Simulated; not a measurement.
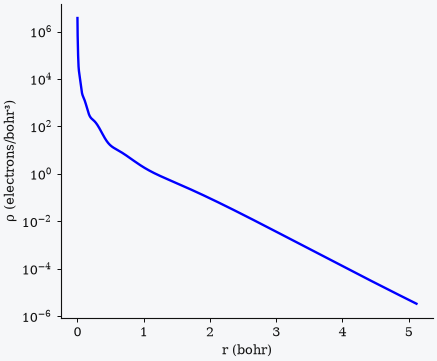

The berkelium ion Bk³⁺ in the configuration [Rn] 5f8. All numbers are computed, not measured: scalar-relativistic Kohn-Sham, r2SCAN, spin-unpolarised, spherical densities, finite nucleus (the in-house radial solver).

The plot shows the electron density ρ(r) on a logarithmic scale.

Question: Read the plot.

Answer: The density falls from 3.7×10⁶ electrons/bohr³ at the inner end (r = 0.00052 bohr) to 0.001 at r = 3.39 bohr, a common measure of the size of an atom or ion. The steps in the slope mark the shells; the radial density has its minima at 0.016, 0.069 and 0.19 bohr.

The run behind this took 0.22 s (wall time) on one thread (processor not recorded).
